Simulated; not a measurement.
**Geometry relaxation of C5H8O2 (charge +1)**

The run: geometry relaxation of C5H8O2, charge +1, multiplicity 2. Method and program: HF/STO-3G, UHF.

The geometry was optimised with HF/STO-3G. Figures and captions count atoms from 1; the log counts them from 0 in places.

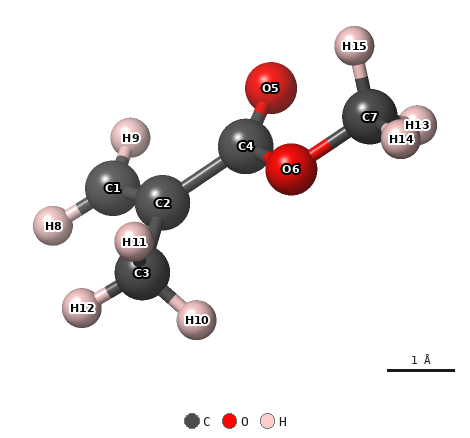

Figure 1. The structure as given in the input (ball-and-stick view, seen at a tilt; atoms are numbered from 1 in the order of the input).

## The input
```yaml
crystal:
  periodic: [false, false, false]
  atoms:
    - {symbol: C, position_ang: [-2.139190, 0.766208, 0.503038]}
    - {symbol: C, position_ang: [-1.014333, 0.086734, 0.480613]}
    - {symbol: C, position_ang: [-0.720470, -1.113403, 1.371031]}
    - {symbol: C, position_ang: [0.073237, 0.518758, -0.495408]}
    - {symbol: O, position_ang: [-0.004926, 1.453605, -1.272989]}
    - {symbol: O, position_ang: [1.203415, -0.293986, -0.402271]}
    - {symbol: C, position_ang: [2.234621, 0.105664, -1.318818]}
    - {symbol: H, position_ang: [-2.953050, 0.515119, 1.170151]}
    - {symbol: H, position_ang: [-2.293769, 1.612619, -0.153856]}
    - {symbol: H, position_ang: [-0.516083, -1.996021, 0.769690]}
    - {symbol: H, position_ang: [0.153392, -0.926308, 1.990523]}
    - {symbol: H, position_ang: [-1.567929, -1.320124, 2.016898]}
    - {symbol: H, position_ang: [1.900093, 0.045256, -2.358232]}
    - {symbol: H, position_ang: [3.069906, -0.581191, -1.173273]}
    - {symbol: H, position_ang: [2.575117, 1.127053, -1.127098]}
basis:
  gaussian: {orbitals: STO-3G}
total_charge: 1
magnetization: {spin_polarized: true, initial_magnetization: 1}
hamiltonian: {xc: hf}
relax: {}
```

Machine: 1 thread of Arm Neoverse V1, 24 GiB of memory available, shared host.

Launch command:
```bash
dft run molecule.yaml --threads 1 --pin off --max-ram 3480MiB --events-out events.jsonl --progress --plain --runs-dir runs
```

## What the program printed
```
The last accepted step is kept in runs//last_step.txt (removed where the run ends without a failure and the disk answers)
Functional definition: HF
  name "HF"
  exchange = exact_x
  correlation = 0
667 factors; integrals over basis functions are off by at most 1.7e-5 eV
mean field evaluation 1: about -9219.2534 eV, gradient 3.0e1 eV
mean field evaluation 2: about -9219.5102 eV, gradient 3.0e1 eV
mean field evaluation 4: about -9226.0889 eV, gradient 3.7e0 eV
mean field evaluation 8: about -9226.4097 eV, gradient 1.3e0 eV
mean field evaluation 16: about -9226.7889 eV, gradient 4.5e-5 eV
mean field evaluation 32: about -9227.6713 eV, gradient 5.8e-2 eV
mean field evaluation 64: about -9227.6546 eV, gradient 2.4e-1 eV
mean field evaluation 96: about -9226.0487 eV, gradient 4.9e0 eV
mean field evaluation 128: about -9227.6692 eV, gradient 3.1e-1 eV
mean field evaluation 160: about -9227.6843 eV, gradient 3.4e-1 eV
mean field evaluation 192: about -9226.8259 eV, gradient 4.9e0 eV
mean field evaluation 224: about -9227.5603 eV, gradient 7.9e-1 eV
mean field evaluation 256: about -9220.6760 eV, gradient 1.5e1 eV
mean field -9227.74215788 eV, -339.1132695138 hartree, gradient 2.2e-6 eV, S^2 0.966856; 5 other end points of the search recorded, 0 dependent functions left out
the calculation of the forces begins
reference -9227.74215788 eV, -339.1132695138 hartree; 27, 26 occupied and 16, 17 virtual orbitals, 667 factors
relax step   1: F+E_penalty+E_count = -9227.74215788 eV  Δ(F+E_penalty+E_count) = +0.000e0 eV  max|allowed force component| = 9.024e0 eV/Å  Δτ_max = 0.0000 Å  (500 SCF iters, accepted)
these checks for a lower state are left out or cut short: starts, cluster_reference, orbital_swaps, neighbouring_geometries, increment
667 factors; integrals over basis functions are off by at most 2.0e-5 eV
mean field -9228.44427530 eV, -339.1390718532 hartree, gradient 1.6e-5 eV, S^2 1.048004; 1 other end points of the search recorded, 0 dependent functions left out
the calculation of the forces begins
reference -9228.44427530 eV, -339.1390718532 hartree; 27, 26 occupied and 16, 17 virtual orbitals, 667 factors
relax step   2: F+E_penalty+E_count = -9228.44427530 eV  Δ(F+E_penalty+E_count) = -7.021e-1 eV  max|allowed force component| = 3.563e0 eV/Å  Δτ_max = 0.0590 Å  (96 SCF iters, accepted)
these checks for a lower state are left out or cut short: starts, cluster_reference, orbital_swaps, neighbouring_geometries, increment
667 factors; integrals over basis functions are off by at most 1.6e-5 eV
mean field evaluation 288: about -9228.0618 eV, gradient 3.4e-2 eV
mean field -9228.47259716 eV, -339.1401126622 hartree, gradient 2.0e-5 eV, S^2 1.103352; 2 other end points of the search recorded, 0 dependent functions left out
the calculation of the forces begins
reference -9228.47259716 eV, -339.1401126622 hartree; 27, 26 occupied and 16, 17 virtual orbitals, 667 factors
relax step   3: F+E_penalty+E_count = -9228.47259716 eV  Δ(F+E_penalty+E_count) = -2.832e-2 eV  max|allowed force component| = 2.174e0 eV/Å  Δτ_max = 0.1286 Å  (119 SCF iters, accepted)
these checks for a lower state are left out or cut short: starts, cluster_reference, orbital_swaps, neighbouring_geometries, increment
667 factors; integrals over basis functions are off by at most 1.9e-5 eV
mean field -9228.61354941 eV, -339.1452925619 hartree, gradient 2.3e-5 eV, S^2 1.098003; 0 other end points of the search recorded, 0 dependent functions left out
the calculation of the forces begins
reference -9228.61354941 eV, -339.1452925619 hartree; 27, 26 occupied and 16, 17 virtual orbitals, 667 factors
relax step   4: F+E_penalty+E_count = -9228.61354941 eV  Δ(F+E_penalty+E_count) = -1.410e-1 eV  max|allowed force component| = 4.223e-1 eV/Å  Δτ_max = 0.1285 Å  (52 SCF iters, accepted)
these checks for a lower state are left out or cut short: starts, cluster_reference, orbital_swaps, neighbouring_geometries, increment
667 factors; integrals over basis functions are off by at most 1.9e-5 eV
mean field -9228.61877698 eV, -339.1454846715 hartree, gradient 2.4e-5 eV, S^2 1.088950; 0 other end points of the search recorded, 0 dependent functions left out
the calculation of the forces begins
reference -9228.61877698 eV, -339.1454846715 hartree; 27, 26 occupied and 16, 17 virtual orbitals, 667 factors
relax step   5: F+E_penalty+E_count = -9228.61877698 eV  Δ(F+E_penalty+E_count) = -5.228e-3 eV  max|allowed force component| = 7.775e-2 eV/Å  Δτ_max = 0.0181 Å  (45 SCF iters, accepted)
these checks for a lower state are left out or cut short: starts, cluster_reference, orbital_swaps, neighbouring_geometries, increment
667 factors; integrals over basis functions are off by at most 1.9e-5 eV
mean field -9228.61920867 eV, -339.1455005360 hartree, gradient 2.2e-5 eV, S^2 1.087091; 0 other end points of the search recorded, 0 dependent functions left out
the calculation of the forces begins
reference -9228.61920867 eV, -339.1455005360 hartree; 27, 26 occupied and 16, 17 virtual orbitals, 667 factors
relax step   6: F+E_penalty+E_count = -9228.61920867 eV  Δ(F+E_penalty+E_count) = -4.317e-4 eV  max|allowed force component| = 1.071e-2 eV/Å  Δτ_max = 0.0079 Å  (50 SCF iters, accepted)
these checks for a lower state are left out or cut short: starts, cluster_reference, orbital_swaps, neighbouring_geometries, increment
667 factors; integrals over basis functions are off by at most 1.9e-5 eV
mean field -9228.61918598 eV, -339.1454997020 hartree, gradient 2.2e-5 eV, S^2 1.086843; 0 other end points of the search recorded, 0 dependent functions left out
the calculation of the forces begins
reference -9228.61918598 eV, -339.1454997020 hartree; 27, 26 occupied and 16, 17 virtual orbitals, 667 factors
relax step   7: F+E_penalty+E_count = -9228.61918598 eV  Δ(F+E_penalty+E_count) = +2.269e-5 eV  max|allowed force component| = 2.601e-2 eV/Å  Δτ_max = 0.0048 Å  (53 SCF iters, rejected (line search))
these checks for a lower state are left out or cut short: starts, cluster_reference, orbital_swaps, neighbouring_geometries, increment
667 factors; integrals over basis functions are off by at most 1.9e-5 eV
mean field evaluation 320: about -9228.6188 eV, gradient 2.3e-1 eV
mean field -9228.61924477 eV, -339.1455018627 hartree, gradient 1.5e-5 eV, S^2 1.087029; 0 other end points of the search recorded, 0 dependent functions left out
the calculation of the forces begins
reference -9228.61924477 eV, -339.1455018627 hartree; 27, 26 occupied and 16, 17 virtual orbitals, 667 factors
relax step   8: F+E_penalty+E_count = -9228.61924477 eV  Δ(F+E_penalty+E_count) = -3.610e-5 eV  max|allowed force component| = 1.982e-3 eV/Å  Δτ_max = 0.0024 Å  (48 SCF iters, accepted)
667 factors; integrals over basis functions are off by at most 1.9e-5 eV
mean field evaluation 352: about -9228.4260 eV, gradient 5.8e-1 eV
mean field evaluation 384: about -9228.1483 eV, gradient 5.4e-1 eV
mean field evaluation 416: about -9221.7392 eV, gradient 1.1e1 eV
mean field evaluation 448: about -9224.0296 eV, gradient 4.5e0 eV
mean field evaluation 480: about -9226.1847 eV, gradient 3.2e0 eV
mean field evaluation 512: about -9225.8871 eV, gradient 6.6e0 eV
```

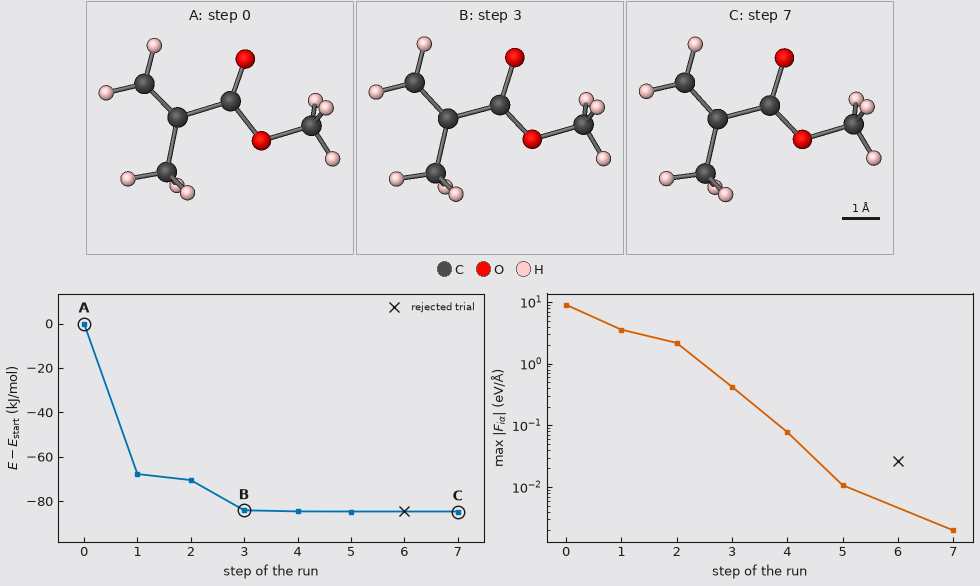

Figure 2. Frames of the relaxation (ball-and-stick view, seen at a tilt) above the curves, on which the letters mark them (the first geometry is step 0 here and step 1 in the log).

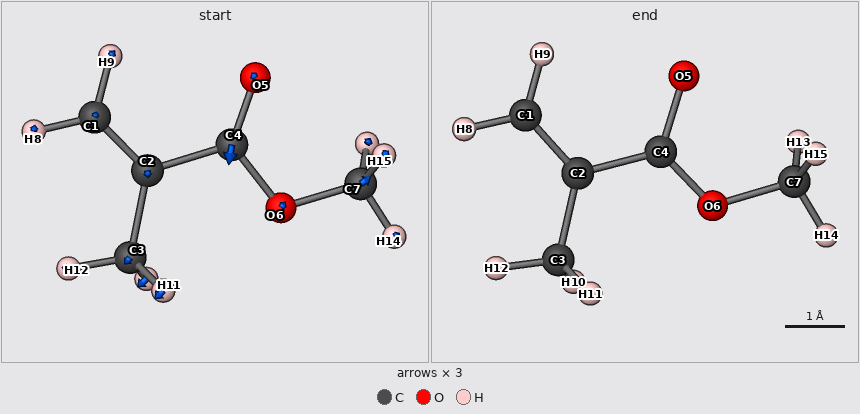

Figure 3. Before (left) and after (right) the relaxation, at one scale (ball-and-stick view, seen at a tilt). The blue arrows give the displacements, magnified 3 times. C4 moves most after the best rigid fit: 0.12 Å. By element the largest moves are C 0.12 Å, H 0.07 Å, O 0.04 Å. Distances before and after: C4–O5 1.218 → 1.361 Å, C4–O6 1.395 → 1.308 Å, C1–C2 1.314 → 1.366 Å, C2–C4 1.524 → 1.482 Å. Among the angles that change: C2–C4–O6 111.7° → 120.1°, C4–O6–C7 112.1° → 118.2°, C2–C4–O5 125.5° → 120.7°. The energy falls by 84.6 kJ/mol in 7 geometry steps. The largest force component goes from 9 to 0.002 eV/Å. The line search rejected the trial step at point 6 (counted from 0) and went back. (Atoms are counted from 1 in the order of the input.)

```
mean field -9228.61924477 eV, -339.1455018627 hartree, gradient 1.8e-5 eV, S^2 1.087028; 6 other end points of the search recorded, 0 dependent functions left out
the calculation of the forces begins
reference -9228.61924477 eV, -339.1455018627 hartree; 27, 26 occupied and 16, 17 virtual orbitals, 667 factors
Total energy: -9228.61924477 eV, -339.1455018627 hartree
Atom 0 at    -2.140171     0.793698     0.478943 Å, force     0.000588    -0.001898    -0.000221 eV/Å
Atom 1 at    -0.993923     0.050958     0.500863 Å, force     0.001115     0.000132    -0.001082 eV/Å
Atom 2 at    -0.734963    -1.147154     1.408973 Å, force     0.000942     0.000368    -0.000876 eV/Å
Atom 3 at     0.101221     0.422156    -0.425724 Å, force     0.000165     0.000740     0.000730 eV/Å
Atom 4 at    -0.035478     1.476326    -1.274985 Å, force    -0.001181    -0.000781     0.001020 eV/Å
Atom 5 at     1.213923    -0.264519    -0.434200 Å, force     0.001678    -0.001980     0.000488 eV/Å
Atom 6 at     2.271824     0.140396    -1.369846 Å, force    -0.001666     0.000965    -0.000189 eV/Å
Atom 7 at    -2.962070     0.547814     1.145426 Å, force    -0.001231     0.001386     0.000167 eV/Å
Atom 8 at    -2.282525     1.641286    -0.186085 Å, force     0.000652     0.000938    -0.000717 eV/Å
Atom 9 at    -0.545614    -2.041236     0.817997 Å, force    -0.000265    -0.000801     0.000337 eV/Å
Atom 10 at     0.128401    -0.964802     2.046029 Å, force     0.000001    -0.000265     0.000790 eV/Å
Atom 11 at    -1.605445    -1.316143     2.034864 Å, force    -0.001898     0.000060     0.001050 eV/Å
Atom 12 at     1.902822     0.061787    -2.397799 Å, force     0.000262     0.000512    -0.000462 eV/Å
Atom 13 at     3.090579    -0.563380    -1.201685 Å, force     0.000700     0.000208    -0.000576 eV/Å
Atom 14 at     2.591450     1.162798    -1.142774 Å, force     0.000137     0.000416    -0.000459 eV/Å
Dipole moment:     0.137930     0.192044    -0.244122 e Å
```

## Trajectory as extended XYZ (Å, eV, eV/Å), 7 of the 8 frames kept, from step=1 to step=8
```
15
Properties=species:S:1:pos:R:3:forces:R:3 step=1 energy=-9227.74216
C    -2.1392    0.7662    0.5030   -1.8786   1.6261  -0.3937
C    -1.0143    0.0867    0.4806    1.7512  -0.8526  -0.2161
C    -0.7205   -1.1134    1.3710    0.6399  -0.2396  -0.1408
C     0.0732    0.5188   -0.4954    1.6936  -9.0245   6.9910
O    -0.0049    1.4536   -1.2730   -0.5290   6.4613  -5.3804
O     1.2034   -0.2940   -0.4023   -2.4692   1.6703  -0.1110
C     2.2346    0.1057   -1.3188    1.4912   0.3612  -1.1356
H    -2.9531    0.5151    1.1702   -0.0970  -0.1058   0.1463
H    -2.2938    1.6126   -0.1539   -0.2591   0.2070  -0.0390
H    -0.5161   -1.9960    0.7697   -0.0403  -0.0527  -0.0316
H     0.1534   -0.9263    1.9905    0.0127   0.0319   0.0649
H    -1.5679   -1.3201    2.0169   -0.1003   0.1690  -0.0930
H     1.9001    0.0453   -2.3582   -0.1486  -0.1783   0.0054
H     3.0699   -0.5812   -1.1733   -0.0412  -0.0922   0.1036
H     2.5751    1.1271   -1.1271   -0.0251   0.0190   0.2300
15
Properties=species:S:1:pos:R:3:forces:R:3 step=2 energy=-9228.44427
C    -2.1750    0.7880    0.5034   -0.5674   0.5223  -0.1449
C    -1.0279    0.0784    0.4952    1.1747  -0.1902  -0.4778
C    -0.6994   -1.1257    1.3704   -0.2758  -0.0068   0.1573
C     0.0719    0.4748   -0.4561    1.4540  -3.5629   2.3275
O    -0.0279    1.4776   -1.2813   -0.1731   1.9139  -1.5841
O     1.2037   -0.2813   -0.4136   -1.8668   1.3989  -0.2029
C     2.2640    0.1101   -1.3389    0.4279   0.0600  -0.2870
H    -2.9905    0.5347    1.1736    0.0258  -0.0889   0.0629
H    -2.3399    1.6391   -0.1519   -0.0113   0.0130  -0.0056
H    -0.5042   -2.0102    0.7668   -0.0103   0.0455  -0.0292
H     0.1700   -0.9328    1.9961   -0.0129   0.0413  -0.0342
H    -1.5581   -1.3151    2.0072    0.0568  -0.1093   0.0647
H     1.9232    0.0293   -2.3762   -0.0903  -0.0006   0.0375
H     3.0815   -0.5941   -1.1687   -0.0476  -0.0458   0.0663
H     2.6088    1.1272   -1.1261   -0.0837   0.0097   0.0496
15
Properties=species:S:1:pos:R:3:forces:R:3 step=3 energy=-9228.47260
C    -2.1212    0.7746    0.4853    0.0687  -0.0946   0.0439
C    -0.9435    0.0697    0.4563   -2.1739  -0.4869   1.6209
C    -0.7176   -1.1203    1.3758   -0.0623  -0.0950   0.1157
C     0.0874    0.4373   -0.4318    1.4771   0.6588  -1.3865
O    -0.0561    1.4922   -1.2782    0.0794   0.2046  -0.2233
O     1.1944   -0.2529   -0.4339    0.0677  -0.1241   0.0710
C     2.2557    0.1311   -1.3527    0.4091  -0.1331  -0.1083
H    -2.8890    0.4567    1.1851   -0.1378   0.1441  -0.0494
H    -2.3379    1.6312   -0.1458    0.0350   0.0607  -0.0736
H    -0.5367   -2.0323    0.8095   -0.0949   0.0215  -0.0353
H     0.1352   -0.9593    2.0328   -0.0570   0.0792   0.0321
H    -1.6249   -1.2231    1.9644    0.2349  -0.3165   0.1480
H     1.9145    0.0483   -2.3898   -0.0415  -0.0385   0.0161
H     3.0383   -0.6006   -1.1398    0.2153   0.1235  -0.2264
H     2.6013    1.1474   -1.1371   -0.0198  -0.0037   0.0552
15
Properties=species:S:1:pos:R:3:forces:R:3 step=5 energy=-9228.61878
C    -2.1444    0.7936    0.4809    0.0055   0.0010   0.0032
C    -0.9956    0.0536    0.4991    0.0222   0.0248  -0.0346
C    -0.7302   -1.1450    1.4044   -0.0714  -0.0057   0.0419
C     0.0995    0.4255   -0.4280    0.0286  -0.0777   0.0544
O    -0.0328    1.4777   -1.2781   -0.0149   0.0395  -0.0271
O     1.2112   -0.2649   -0.4324   -0.0314   0.0359  -0.0148
C     2.2712    0.1371   -1.3666    0.0187  -0.0012  -0.0092
H    -2.9638    0.5440    1.1500    0.0174   0.0074  -0.0179
H    -2.2914    1.6431   -0.1818    0.0117  -0.0258   0.0126
H    -0.5411   -2.0390    0.8128    0.0002   0.0141   0.0029
H     0.1332   -0.9618    2.0416   -0.0079   0.0019  -0.0123
H    -1.6014   -1.3138    2.0304    0.0348  -0.0192  -0.0021
H     1.9040    0.0579   -2.3952    0.0004   0.0027   0.0022
H     3.0894   -0.5673   -1.1971   -0.0118   0.0038   0.0031
H     2.5923    1.1593   -1.1402   -0.0022  -0.0014  -0.0023
15
Properties=species:S:1:pos:R:3:forces:R:3 step=6 energy=-9228.61921
C    -2.1408    0.7941    0.4800   -0.0007  -0.0105  -0.0087
C    -0.9942    0.0518    0.5008    0.0107   0.0064  -0.0088
C    -0.7342   -1.1467    1.4081   -0.0018   0.0041   0.0006
C     0.1009    0.4232   -0.4261   -0.0025  -0.0028   0.0018
O    -0.0348    1.4772   -1.2760   -0.0031  -0.0081   0.0099
O     1.2132   -0.2643   -0.4339    0.0033   0.0069  -0.0072
C     2.2718    0.1397   -1.3693   -0.0032  -0.0013   0.0028
H    -2.9622    0.5465    1.1463   -0.0026   0.0054   0.0023
H    -2.2849    1.6409   -0.1857    0.0036   0.0025   0.0035
H    -0.5450   -2.0406    0.8168    0.0005   0.0008   0.0000
H     0.1293   -0.9643    2.0450    0.0000  -0.0011  -0.0004
H    -1.6044   -1.3159    2.0341   -0.0042  -0.0031   0.0050
H     1.9033    0.0609   -2.3974   -0.0008   0.0018   0.0004
H     3.0900   -0.5645   -1.2005    0.0024  -0.0015   0.0000
H     2.5921    1.1619   -1.1423   -0.0016   0.0004  -0.0011
15
Properties=species:S:1:pos:R:3:forces:R:3 step=7 energy=-9228.61919 accepted=F
C    -2.1404    0.7924    0.4771    0.0144   0.0202   0.0260
C    -0.9941    0.0498    0.5004   -0.0005  -0.0041  -0.0025
C    -0.7357   -1.1476    1.4096    0.0061  -0.0006  -0.0093
C     0.1012    0.4213   -0.4259   -0.0040   0.0110  -0.0085
O    -0.0360    1.4757   -1.2752    0.0003  -0.0107   0.0081
O     1.2143   -0.2646   -0.4344    0.0066  -0.0046   0.0001
C     2.2720    0.1410   -1.3702   -0.0059   0.0016   0.0025
H    -2.9612    0.5494    1.1459   -0.0087  -0.0069  -0.0071
H    -2.2803    1.6425   -0.1851   -0.0062  -0.0057  -0.0116
H    -0.5458   -2.0420    0.8192    0.0002  -0.0029   0.0005
H     0.1273   -0.9648    2.0470    0.0012   0.0010   0.0011
H    -1.6063   -1.3166    2.0351   -0.0063   0.0019   0.0019
H     1.9029    0.0622   -2.3981    0.0003   0.0002  -0.0006
H     3.0912   -0.5623   -1.2021    0.0019  -0.0008  -0.0004
H     2.5909    1.1636   -1.1432    0.0005   0.0004  -0.0003
15
Properties=species:S:1:pos:R:3:forces:R:3 step=8 energy=-9228.61924
C    -2.1402    0.7937    0.4789    0.0006  -0.0019  -0.0002
C    -0.9939    0.0510    0.5009    0.0011   0.0001  -0.0011
C    -0.7350   -1.1472    1.4090    0.0009   0.0004  -0.0009
C     0.1012    0.4222   -0.4257    0.0002   0.0007   0.0007
O    -0.0355    1.4763   -1.2750   -0.0012  -0.0008   0.0010
O     1.2139   -0.2645   -0.4342    0.0017  -0.0020   0.0005
C     2.2718    0.1404   -1.3698   -0.0017   0.0010  -0.0002
H    -2.9621    0.5478    1.1454   -0.0012   0.0014   0.0002
H    -2.2825    1.6413   -0.1861    0.0007   0.0009  -0.0007
H    -0.5456   -2.0412    0.8180   -0.0003  -0.0008   0.0003
H     0.1284   -0.9648    2.0460    0.0000  -0.0003   0.0008
H    -1.6054   -1.3161    2.0349   -0.0019   0.0001   0.0010
H     1.9028    0.0618   -2.3978    0.0003   0.0005  -0.0005
H     3.0906   -0.5634   -1.2017    0.0007   0.0002  -0.0006
H     2.5915    1.1628   -1.1428    0.0001   0.0004  -0.0005
```

## Summary

| quantity | value |
| --- | --- |
| outcome | converged |
| total energy | −339.145502 hartree |
| basis functions | 43 |
| largest force | 0.003 eV/Å |
| ⟨S²⟩ | 1.087 |
| SCF solution under orbital rotations | stable |
| wall time | 29 s |
| peak memory | 0.12 GiB |

## Notes

⟨S²⟩ is 1.09 against 0.75 for a pure state: the solution is spin-contaminated.
